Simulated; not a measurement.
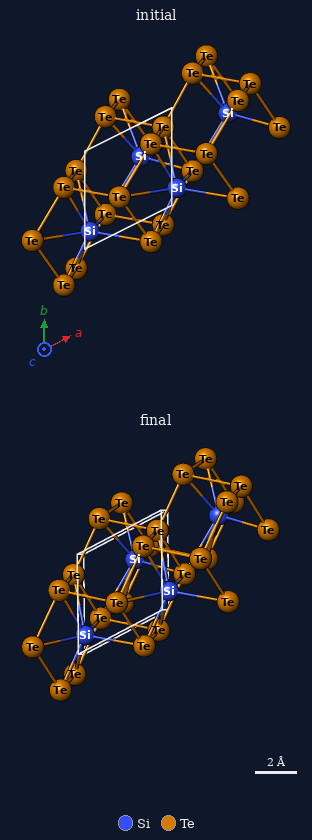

The structure of crystalline SiTe$_{2}$ (a generated structure, set up in P1) (coarse preliminary run) before (top) and after (bottom) a relaxation, at one scale.

A ball-and-stick model of the cell of the calculation, reduced to other axes, repeated 2 × 1 × 1 with one cell outlined, seen along the c axis. Lengths and directions refer to the drawn axes.

These are results of DFT PBE, scalar-relativistic, plane waves, PAW, not measurements. Set-up: plane-wave cutoff 420 eV; k-point mesh 6 × 6 × 6; occupations gaussian; smearing width 0.2 eV; no spin polarisation; cell and atoms relaxed; force threshold 0.025 eV/Å; at most 60 steps.

Describe what moved and what it gained.

The run was cut off at its time limit before the relaxation converged, so the last structure is only a point on the way. The atom that moves furthest relative to the cell is a Te atom (0.25 Å roughly along [3 −2 0]). Largest moves by element: Te 0.25 Å, Si 0.16 Å. The drawn cell changes as follows: a 5.025 → 4.868 Å (−3.1 %), b 5.066 → 5.164 Å (+1.9 %), c 8.755 → 8.825 Å (+0.8 %), α 73.6° → 73.8°, β 74.3° → 77.4°, γ 60.7° → 60.5°; the volume changes by +0.2 %. Some distances before and after: Si–Te 3.301 → 3.085 Å, Si–Te 3.567 → 3.390 Å, Si–Te 3.014 → 3.137 Å, Si–Te 3.408 → 3.287 Å. Among the angles between lasting bonds that change: Te–Te–Te 105.8° → 97.3°, Te–Te–Te 106.2° → 98.0°, Te–Te–Te 106.8° → 98.9°. The space group stays P1 (No. 1). After 2 geometry steps the energy has fallen by 46.3 meV per atom. The largest force component goes from 0.2 to 0.42 eV/Å. The pressure goes from 0.35 to −0.17 GPa. Cost: 4.3 min on 1 thread of AMD EPYC 7B13 (Zen 3), on a shared host, peak memory 0.91 GiB.
